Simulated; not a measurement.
# Quasiparticle gap of MoS2/WS2 (heterobilayer), part 2 of 2

Wanted: the gap of MoS2/WS2 (heterobilayer) with a many-body correction, and the time that it takes.

PBEsol, then G0W0 on it, plane waves, PAW. Known limits of the many-body steps: finite bands, screening cutoff and k mesh; no spin-orbit coupling in G0W0.

So far. Step 2 (The PBEsol band structure): Over mesh and path the gap is 1.106 eV, from k = Γ to k = (0.167, 0.167, 0.000). The least direct gap found is 1.813 eV, at k = (0.333, 0.333, 0.000). On the 9×9×1 mesh alone the same run gives 1.181 eV, so that mesh misses an edge of PBEsol: 1.181 − 1.106 = +0.075 eV. The program's warnings for this run: pseudo functional mismatch; xc potential rough in thin density.

In doubt: masses and optical values from hybrid runs of this build are listed as unsure (in some of the runs), which bears on the screening that GW takes from such a start.

## Step 3: G0W0 on the 9×9×1 mesh

G0W0 replaces the xc potential by a self-energy built once from the orbitals of the start. Levels are corrected in the window of bands that the input names, at points of the mesh.

This step: G0W0 on PBEsol, plane waves, PAW.

File input.yaml:

```yaml
crystal:
  lattice:
    - [3.1191152314, 0.0, 0.0]
    - [-1.5595576157, 2.7012330277, 0.0]
    - [0.0, 0.0, 41.1]
  atoms:
    - { symbol: Mo, position: [0.3333333333, 0.6666666667, 0.4289241179] }
    - { symbol: S, position: [0.6666666667, 0.3333333333, 0.4668383711] }
    - { symbol: S, position: [0.6666666667, 0.3333333333, 0.3908891087] }
    - { symbol: W, position: [0.6666666667, 0.3333333333, 0.5708371554] }
    - { symbol: S, position: [0.0, 0.0, 0.6091108913] }
    - { symbol: S, position: [0.0, 0.0, 0.5325929808] }
  periodic: [true, true, false]
kpoints:
  mp_grid: { grid: [9, 9, 1] }
hamiltonian:
  xc: pbesol
  pseudopotentials: { kind: paw, paw: { folder: "./paw" } }
scf:
  occupations: { method: fixed }
  convergence: { dr2_threshold: 1.0e-10 }
gw:
  n_empty_bands: 671
  ecut_chi: 90.0
  qp_bands: [v2, c2]
  qp_kpoints: band_edges
  screening: { model: contour_deformation }
```

On the command line:

```sh
> dft run input.yaml --threads 3 --pin off --max-ram 92160MiB --backend cuda --events-out ev --progress --plain --runs-dir out --devices 1 --max-vram 13GiB
```

Numbers of over 12 decimals in the logs are rounded to 6 here.

Output:

```text
[...]
GPUs: using 1 of 1 available (devices: 1).
[...]
GPU FFT provider: cuFFT
GPU libraries: cuBLAS 13.8.2, cuFFT 12.4.0, cuSOLVER 12.3.4
Crystal: 6 atoms, lattice volume = 346.286 Å³
Basis set: ecut = 420 eV, 6713 PW (Γ)
Bands: 32, of which v1, the nominal top of the filled ones, is band 26 counted from 1 (25 counted from 0)
Symmetry: 6 space group operations
[...]
k-points: 12 of 81 (time reversal used)
[...]
GPU buffer pool allocated for 165888 grid points (all kernels)
[...]
SCF iter   1: F=—  HF=-18702.006096 eV  |F-HF|=—  |Δ(HF+E_count)|=         —  Δρ=3.76e-2  dr2=6.75e0  ethr=3.10e-3  ⟨swp⟩=8.2  Hψ=2504  notcnv=0  defer=40
[...]
SCF iter  17: F=-18700.214846 eV  HF=-18700.214846 eV  |F-HF|=2.87e-10  |Δ(HF+E_count)|=  1.35e-10  Δρ=3.65e-8  dr2=2.78e-11  ethr=1.00e-12  ⟨swp⟩=2.4  Hψ=949  notcnv=0
SCF 1 converged in 17 iterations: F = -18700.214846 eV  dr2 = 2.78e-11
[...]
NSCF: frozen V_eff on 12 k-points, pencils in batches of 32, up to order 128
the band table was solved once the SCF had ended and its energy, with any forces and stress, was formed, with the checks that follow a solve (2325 applications of the Hamiltonian). They found nothing against the state; the energy, forces and stress were not computed again (output.eigenvalues in the input reference)
[...]
NSCF: frozen V_eff on 12 k-points
G₀W₀ screening: q 1/12
[... further progress lines ...]
[...]
SCF converged after 17 iterations
Free energy (F): -18700.214846 eV
[...]
Internal energy: -18700.214846 eV  (E = F + TS)
E sigma→0 (E₀):  -18700.214846 eV
Fermi energy:    -5.174343 eV
[...]
--- Band table (eV; the first three rows and the last of 12) ---
  k-point 0: bands = [... 22 lower, -7.3003, -7.2278, -6.2346, -5.1743, -2.9836, -2.9836, -2.7531, -2.7531, ... 2 higher]
  k-point 1: bands = [... 22 lower, -7.2529, -6.7837, -6.2607, -5.5379, -3.1719, -3.1299, -2.9757, -2.9687, ... 2 higher]
  k-point 2: bands = [... 22 lower, -7.5384, -6.9657, -6.6251, -6.4329, -3.7614, -3.3516, -3.3039, -3.0553, ... 2 higher]
  k-point 11: bands = [... 22 lower, -8.3162, -8.0383, -5.8545, -5.8064, -3.9930, -3.7439, -2.9003, -2.6424, ... 2 higher]
--- G₀W₀: contour deformation, 7 samples at zero and on the imaginary axis and 2 off it, 81 q-points, 671 empty bands' worth ---
  eigenvalues of the whole cell's RPA ε∞ on this k-mesh (on a slab, of 1 + 4πα/V) = 1.2453, 4.9801, 4.9801; static W/v taken at q = 0 is 0.376118
  gw.qp_kpoints: band_edges: 10 of 12 stored k-points solved, in 1 pass; an edge of the gap read off the rows below is read off those points alone
    valence top: of the k-points left out ik 8 came nearest to being solved in a further pass, in band 25 (counted from 1, as in the quasiparticle table): it holds the edge there only if its correction is more favourable than any solved in that band by at least 1.058 eV; those differ by 0.280 eV
    conduction bottom: of the k-points left out ik 8 came nearest to being solved in a further pass, in band 27 (counted from 1, as in the quasiparticle table): it holds the edge there only if its correction is more favourable than any solved in that band by at least 0.533 eV; those differ by 0.193 eV
    ik  band        ε_KS         Σx   Σc(E_QP)       V_xc       Z   E_QP_lin       E_QP  E_QP is
     0    25     -6.2346   -18.4512     1.0125   -17.3228  0.7368    -6.3507    -6.3505  root
     0    26     -5.1743   -19.2955     0.6061   -18.6166  0.7454    -5.2472    -5.2471  root
     0    27     -2.9836   -13.7205    -4.0599   -18.3947  0.7370    -2.3606    -2.3694  root
     0    28     -2.9836   -13.7205    -4.0599   -18.3947  0.7370    -2.3606    -2.3694  root
     1    25     -6.2607   -18.7148     1.0490   -17.5557  0.7365    -6.3710    -6.3707  root
     1    26     -5.5379   -19.2802     0.7960   -18.4007  0.7438    -5.6215    -5.6214  root
     1    27     -3.1719   -13.5065    -3.9977   -18.0703  0.7327    -2.5979    -2.6059  root
     1    28     -3.1299   -13.7732    -4.1123   -18.5038  0.7394    -2.5026    -2.5116  root
     2    25     -6.6251   -19.0633     1.2178   -17.7250  0.7361    -6.7460    -6.7456  root
     2    26     -6.4329   -19.2505     1.1635   -18.0219  0.7340    -6.4981    -6.4980  root
     2    27     -3.7614   -13.3705    -3.8189   -17.7295  0.7440    -3.2154    -3.2214  root
     2    28     -3.3516   -14.3743    -3.9335   -18.9026  0.7310    -2.7484    -2.7569  root
     3    25     -7.1124   -19.6258     1.9218   -17.5159  0.7306    -7.3013    -7.3005  root
     3    26     -6.8844   -18.9555     1.3632   -17.5259  0.7284    -6.9510    -6.9508  root
     3    27     -3.5478   -14.0993    -4.1282   -18.8441  0.7359    -2.9224    -2.9313  root
     3    28     -3.5160   -15.3943    -4.1665   -20.2613  0.7270    -2.8036    -2.8156  root
     5    25     -6.4394   -19.1429     1.1698   -17.8712  0.7347    -6.5415    -6.5414  root
     5    26     -6.1644   -19.3099     1.0963   -18.1236  0.7388    -6.2545    -6.2543  root
     5    27     -3.7195   -13.3253    -3.7394   -17.5848  0.7448    -3.1941    -3.1995  root
     5    28     -3.4429   -13.6993    -3.9124   -18.1976  0.7384    -2.8495    -2.8571  root
     6    25     -6.7670   -19.4832     1.3561   -17.9906  0.7368    -6.9038    -6.9035  root
     6    26     -6.7186   -19.7240     1.3060   -18.3967  0.7265    -6.7399    -6.7399  root
     6    27     -3.9882   -13.5510    -3.7079   -17.8060  0.7471    -3.4354    -3.4411  root
     6    28     -3.6088   -14.0612    -3.9509   -18.6176  0.7409    -2.9955    -3.0034  root
     7    25     -6.6132   -19.0205     1.3321   -17.4973  0.7446    -6.8050    -6.8042  root
     7    26     -6.5067   -19.3041     1.2411   -18.0105  0.7326    -6.5593    -6.5592  root
     7    27     -3.6479   -14.6499    -4.0367   -19.3298  0.7359    -2.9954    -3.0047  root
     7    28     -3.1840   -15.2149    -4.3061   -20.1807  0.7321    -2.5127    -2.5243  root
     9    25     -6.6232   -19.3687     1.1939   -18.0803  0.7372    -6.7178    -6.7176  root
     9    26     -6.5153   -19.6009     1.1529   -18.4142  0.7331    -6.5492    -6.5492  root
     9    27     -3.9023   -13.8463    -3.7358   -18.1445  0.7462    -3.3337    -3.3399  root
     9    28     -3.2963   -13.8063    -3.9522   -18.3269  0.7419    -2.7202    -2.7278  root
    10    25     -6.2051   -18.8311     0.8034   -17.9258  0.7469    -6.3072    -6.3070  root
    10    26     -6.1476   -19.2182     0.7509   -18.4907  0.7357    -6.1242    -6.1241  root
    10    27     -3.6683   -15.8378    -3.9822   -20.5131  0.7285    -2.9642    -2.9754  root
    10    28     -3.2799   -15.5193    -3.9481   -20.0543  0.7436    -2.6854    -2.6930  root
    11    25     -5.8545   -19.2863     0.4279   -18.9477  0.7356    -5.7653    -5.7651  root
    11    26     -5.8064   -18.8159     0.4875   -18.2411  0.7515    -5.8938    -5.8937  root
    11    27     -3.9930   -16.1803    -3.7769   -20.6701  0.7320    -3.2698    -3.2802  root
    11    28     -3.7439   -15.8434    -3.6895   -20.1229  0.7518    -3.1477    -3.1540  root
```

Wall time 2.4 min (1 × NVIDIA H100 80GB HBM3 (shared by 6 runs) with 3 threads of AMD EPYC 7R13 (Zen 3), shared host); peak memory 3.2 GiB.

This step gave:

| Quantity | Value |
| --- | --- |
| bands summed | 697 |
| plane waves in the screening matrix | 717 |
| q-points in the mesh | 81 |
| G0W0 gap over the corrected points | 1.806 eV |
| k of the valence top | 0, 0, 0 |
| k of the conduction bottom | 0.1111, 0.2222, 0 |
| starting gap on the mesh | 1.181 eV |
| Z at the valence top | 0.7454 |
| Z at the conduction bottom | 0.7471 |
| least direct G0W0 gap over the corrected points | 2.485 eV |

Over 10 of 12 irreducible mesh points the G0W0 gap is 1.806 eV, from k = Γ to k = (0.111, 0.222, 0.000). The PBEsol gap of this run on the mesh is 1.181 eV. Other states bound it: the two that bound the G0W0 gap lie 1.186 eV apart in PBEsol, so state for state the correction is 1.806 − 1.186 = +0.620 eV, while gap against gap it is 1.806 − 1.181 = +0.625 eV. The program's warnings for this run: pseudo functional mismatch.

Labels follow the order of the start: v1 is the top filled band, c1 the lowest empty one; levels that stay degenerate share a row, the window can cut a multiplet, doubted levels are not marked in this list, bands outside the window were not corrected, and the list may be a part of the corrected levels. The levels before and after the correction (eV, zero at the valence-band top of each column):

```csv
,conduction bottom,valence top
Kohn-Sham,1.18,0.00
G0W0,1.81,0.00
```

```csv
,level,occupation,energy (eV)
Kohn-Sham,Γ v2,2,-1.060
Kohn-Sham,Γ v1,2,0.000
Kohn-Sham,Γ c1-c2,0,2.191
Kohn-Sham,(0.111 0.222 0) v2,2,-1.593
Kohn-Sham,(0.111 0.222 0) v1,2,-1.544
Kohn-Sham,(0.111 0.222 0) c1,0,1.186
Kohn-Sham,(0.111 0.222 0) c2,0,1.566
G0W0,Γ v2,2,-1.103
G0W0,Γ v1,2,0.000
G0W0,Γ c1-c2,0,2.878
G0W0,(0.111 0.222 0) v2,2,-1.656
G0W0,(0.111 0.222 0) v1,2,-1.493
G0W0,(0.111 0.222 0) c1,0,1.806
G0W0,(0.111 0.222 0) c2,0,2.244
```

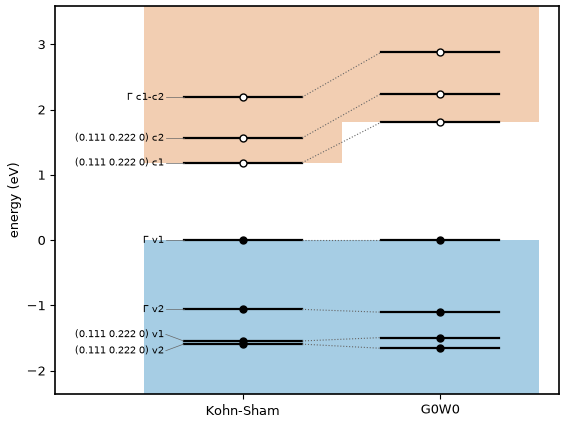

Levels before and after the correction. Shaded: valence and conduction bands. Filled marks are occupied levels, open marks empty ones.

The parts of the quasiparticle energy for the two states that bound the G0W0 gap, in eV on the run's own scale (QP = start + Σx + Σc − Vxc, with Σc at the quasiparticle energy):

```csv
edge,k,band,start,Σx,Σc,Vxc,Z,QP
valence top,Γ,26,−5.174,−19.296,0.606,−18.617,0.745,−5.247
conduction bottom,"(0.111, 0.222, 0.000)",27,−3.988,−13.551,−3.708,−17.806,0.747,−3.441
```

## Step 4: Spin-orbit coupling in PBEsol

This run has two-component orbitals with spin-orbit coupling.

This step: DFT, PBEsol with spin-orbit coupling, plane waves, PAW.

input.yaml, as its differences from that of step 3:

```diff
@@ -15,13 +15,19 @@
   mp_grid: { grid: [9, 9, 1] }
+  band_path:
+    path:
+      - [0.0, 0.0, 0.0]
+      - [0.5, 0.0, 0.0]
+      - [0.3333333333, 0.3333333333, 0.0]
+      - [0.1666666667, 0.1666666667, 0.0]
+    npoints: 1
 hamiltonian:
   xc: pbesol
-  pseudopotentials: { kind: paw, paw: { folder: "./paw" } }
+  pseudopotentials: { kind: paw_fr, paw: { folder: "./paw" } }
 scf:
-  occupations: { method: fixed }
-  convergence: { dr2_threshold: 1.0e-10 }
-gw:
-  n_empty_bands: 671
-  ecut_chi: 90.0
-  qp_bands: [v2, c2]
-  qp_kpoints: band_edges
-  screening: { model: contour_deformation }
+  occupations: { method: fermi_dirac, width: 0.02 }
+  n_extra_bands: 12
+magnetization:
+  noncollinear: true
+  spin_orbit: true
+output:
+  eigenvalues: true
```

Output:

```text
[...]
GPUs: using 1 of 1 available (devices: 1).
[...]
non-collinear run that drives no moment, with spin-orbit: no starting moment large enough to seed its density (crystal.atoms[].spin), no starting occupations that ask for one, no magnetisation constraint and no magnetic field, so the semilocal B_xc is pinned to zero
[...]
GPU FFT provider: cuFFT
GPU libraries: cuBLAS 13.8.2, cuFFT 12.4.0, cuSOLVER 12.3.4
Crystal: 6 atoms, lattice volume = 346.286 Å³
Basis set: ecut = 420 eV, 6713 PW (Γ)
Bands: 64, of which v1, the nominal top of the filled ones, is band 52 counted from 1 (51 counted from 0)
Symmetry: 6 space group operations + 6 with time reversal
[...]
k-points: 12 of 81 (time reversal used)
Projection manifold: j_resolved (fully-relativistic pseudo-atomic orbitals)
[...]
GPU buffer pool allocated for 165888 grid points (all kernels)
[...]
SCF iter   1: F=—  HF=-18727.330812 eV  |F-HF|=—  |Δ(HF+E_count)|=         —  Δρ=3.79e-2  dr2=6.84e0  dr2_m=0.00e0 (ungated)  ethr=3.10e-3  |M|=0.00e0 ∫|m|=0.00e0 μB  |m|>n=0.0e0 m-floor=0.0e0 τ_xc=0.0e0  β_m=0.30  ⟨swp⟩=13.6  Hψ=6441  notcnv=0
[...]
spin=Noncollinear: Resta preconditioning applied to the charge; magnetization (m_x, m_y, m_z) channels mix plain (no charge-response kernel on spin).
SCF iter   2: F=—  HF=-18725.908219 eV  |F-HF|=—  |Δ(HF+E_count)|=    1.42e0  Δρ=1.71e-2  dr2=1.27e0  dr2_m=0.00e0 (ungated)  ethr=3.10e-3  |M|=0.00e0 ∫|m|=0.00e0 μB  |m|>n=0.0e0 m-floor=0.0e0 τ_xc=0.0e0  β_m=0.34  ⟨swp⟩=4.2  Hψ=1747  notcnv=0  defer=72
[...]
SCF iter  13: F=-18725.506581 eV  HF=-18725.506581 eV  |F-HF|=4.60e-8  |Δ(HF+E_count)|=   1.64e-9  Δρ=2.98e-6  dr2=6.48e-8  dr2_m=0.00e0 (ungated)  ethr=1.92e-10  |M|=0.00e0 ∫|m|=0.00e0 μB  |m|>n=0.0e0 m-floor=0.0e0 τ_xc=0.0e0  ⟨swp⟩=19.2  Hψ=4056  notcnv=0
SCF 1 converged in 13 iterations: F = -18725.506581 eV  dr2 = 6.48e-8
[...]
concurrent solve slots: 2 of 3 are kept, ahead of what memory takes: no pass of the eigensolver takes more rounds on 2
[...]
SCF converged after 13 iterations
Magnetization: |M| = 0.0000 μB,  M = (+0.0000, +0.0000, +0.0000) μB
Absolute magnetization: 0.0000 μB (∫|m|)
  site 0: m = (+0.0000, +0.0000, +0.0000) μB, |m| = 0.0000 μB  (R = 0.98 Å)
  site 1: m = (+0.0000, +0.0000, +0.0000) μB, |m| = 0.0000 μB  (R = 0.98 Å)
  site 2: m = (+0.0000, +0.0000, +0.0000) μB, |m| = 0.0000 μB  (R = 0.98 Å)
  site 3: m = (+0.0000, +0.0000, +0.0000) μB, |m| = 0.0000 μB  (R = 0.99 Å)
  site 4: m = (+0.0000, +0.0000, +0.0000) μB, |m| = 0.0000 μB  (R = 0.99 Å)
  site 5: m = (+0.0000, +0.0000, +0.0000) μB, |m| = 0.0000 μB  (R = 0.99 Å)
Free energy (F): -18725.506581 eV
[...]
Internal energy: -18725.506581 eV  (E = F + TS)
E sigma→0 (E₀):  -18725.506581 eV
Fermi energy:    -4.625141 eV
[...]
--- Band table (eV; the first three rows and the last of 12) ---
  k-point 0: bands = [... 48 lower, -6.2118, -6.2118, -5.1642, -5.1642, -3.0211, -3.0211, -2.9603, -2.9603, ... 8 higher]
  k-point 1: bands = [... 48 lower, -6.2450, -6.2423, -5.5351, -5.5238, -3.2047, -3.1877, -3.1472, -3.1378, ... 8 higher]
  k-point 2: bands = [... 48 lower, -6.6122, -6.6047, -6.4344, -6.4157, -3.7806, -3.7651, -3.3938, -3.3804, ... 8 higher]
  k-point 11: bands = [... 48 lower, -6.0026, -5.9249, -5.7800, -5.5972, -3.9970, -3.9936, -3.7943, -3.7504, ... 8 higher]
```

It took 12 s on 1 × NVIDIA H100 80GB HBM3 (shared by 6 runs) with 3 threads; peak memory 1.1 GiB; 19 s of CPU time.

This step gave:

| Property | Result |
| --- | --- |
| gap | 1.031 eV |
| valence top at | Γ |
| conduction bottom at | k = (0.167, 0.167, 0.000) |
| least direct gap | 1.600 eV |
| cell height | 41.10 Å |
| thickness between outer atoms | 8.969 Å |
| ionisation potential (top face) | 5.079 eV |
| electron affinity (top face) | 4.049 eV |

Over mesh and listed points the gap is 1.031 eV, from k = Γ to k = (0.167, 0.167, 0.000). The least direct gap found is 1.600 eV, at k = (0.333, 0.333, 0.000). On the 9×9×1 mesh alone the same run gives 1.115 eV, so that mesh misses an edge of PBEsol+SOC: 1.115 − 1.031 = +0.084 eV. PBEsol+SOC against PBEsol: 1.031 − 1.106 = −0.075 eV, with the same mesh, set of files (read in its fully relativistic form for the spin-orbit run) and cutoff, and both edges at the same k points. The spin-orbit run sees mesh and listed points alone, so its gap is an upper bound: the coupling can move an edge off these points, the more so as this crystal has no centre of inversion, and the change over the zone, its sign included where it is small, is not known. The program's warnings for this run: pseudo functional mismatch.

## Step 5: Side by side

Each gap is the least one over the points named; times are wall times on shared hosts, not benchmarks. A G0W0 time includes the run's own self-consistent start. Runs with listed points see these and the mesh alone, so an edge that moves elsewhere is missed. Rows marked * are further runs, not shown as steps, whose inputs differ from the G0W0 step on the same start in the columns given; solver thresholds can differ too.

```csv
level,mesh,"files, cutoff","bands summed, screening",points,gap (eV),valence top,conduction bottom,least direct gap (eV),time
PBEsol,9×9×1,"soft_1 PAW, 420 eV",-,mesh and path,1.106,Γ,"(0.167, 0.167, 0.000)",1.813,14 s
PBEsol+SOC,9×9×1,"soft_1 PAW, 420 eV",-,mesh and listed points,1.031,Γ,"(0.167, 0.167, 0.000)",1.600,12 s
G0W0@PBEsol*,9×9×1,"soft_1 PAW, 420 eV","304, 50 eV",10 of 12 irreducible mesh points,1.745,Γ,"(0.111, 0.222, 0.000)",2.499,62 s
G0W0@PBEsol,9×9×1,"soft_1 PAW, 420 eV","697, 90 eV",10 of 12 irreducible mesh points,1.806,Γ,"(0.111, 0.222, 0.000)",2.485,2.4 min
```

## Step 6: Results

```
PBEsol gap over mesh and path                         : 1.106 eV, from k = Γ to k = (0.167, 0.167, 0.000)
G0W0@PBEsol gap over 10 of 12 irreducible mesh points : 1.806 eV, from k = Γ to k = (0.111, 0.222, 0.000)
PBEsol+SOC gap over mesh and listed points            : 1.031 eV
GW settings                                           : 9×9×1 mesh, 671 empty bands, screening to 90 eV
known limits                                          : finite bands, screening cutoff and k mesh; no spin-orbit coupling in G0W0
```

**Reading.** Over 10 of 12 irreducible mesh points the G0W0 gap is 1.806 eV, from k = Γ to k = (0.111, 0.222, 0.000). The PBEsol gap of this run on the mesh is 1.181 eV. Other states bound it: the two that bound the G0W0 gap lie 1.186 eV apart in PBEsol, so state for state the correction is 1.806 − 1.186 = +0.620 eV, while gap against gap it is 1.806 − 1.181 = +0.625 eV. The valence state moves by −5.247 − (−5.174) = −0.073 eV and the conduction state by −3.441 − (−3.988) = +0.547 eV, on the run's own scale; with 304 bands the edge states move by +0.258 and +0.816 eV, so the split between the edges depends on the bands and cutoff. Over mesh and path, PBEsol puts the conduction bottom at k = (0.167, 0.167, 0.000), where no G0W0 correction was computed. The G0W0 gap over the whole zone is therefore not known from this run; at its settings it can only be equal to or under the 1.806 eV found, and no correction is carried over from another point. For the start itself the gap is 1.106 eV over mesh and path and 1.181 eV on the mesh of the G0W0 run. From 304 bands and 50 eV to 697 bands and 90 eV the gap moves by 1.806 − 1.745 = +0.061 eV; bands and screening cutoff rise together, so their parts are not told apart. Two runs can't test a law of convergence, so the limit is not known. G0W0 on other starts in this series, not shown as steps and not all at these settings: 2.009 eV on HSE06 (9×9×1, soft_1 PAW, 338 bands, 54 eV). PBEsol+SOC against PBEsol: 1.031 − 1.106 = −0.075 eV, with the same mesh, set of files (read in its fully relativistic form for the spin-orbit run) and cutoff, and both edges at the same k points. The spin-orbit run sees mesh and listed points alone, so its gap is an upper bound: the coupling can move an edge off these points, the more so as this crystal has no centre of inversion, and the change over the zone, its sign included where it is small, is not known. What spin-orbit coupling does to the G0W0 levels was not computed, so no sum with the G0W0 gap is formed. For the G0W0 step: the program's warnings for this run: pseudo functional mismatch. For the further run with 304 bands on the 9×9×1 mesh, the program warns: pseudo functional mismatch. The G0W0 runs are scalar-relativistic. No pair of G0W0 runs that differ in the mesh alone is shown (9×9×1 is a supercell whose nearest images lie 28 Å apart), so the error from the mesh is not known here. G0W0 is shown with one set of atomic data (soft_1 PAW), so the error from the files is not known here.

[Paths, hosts, dates, memory and timing lines, banners, echoed tables and standing remarks are left out of the program output.]

[Logs are printed without paths, hosts, clocks, repeated set-up lines and the standing remarks that a program may print on its own settings, such as how far it seeks lower states.]

[Runs of the session that timed out or met a known fault of the program may be left out.]

[Cells called generated may have been cut or substituted from an entry of the Crystallography Open Database or the Materials Project.]

[Hosts, paths, dates, database ids (printed as entryN), source tags and the programs' standing remarks are cut or masked in the printed files.]
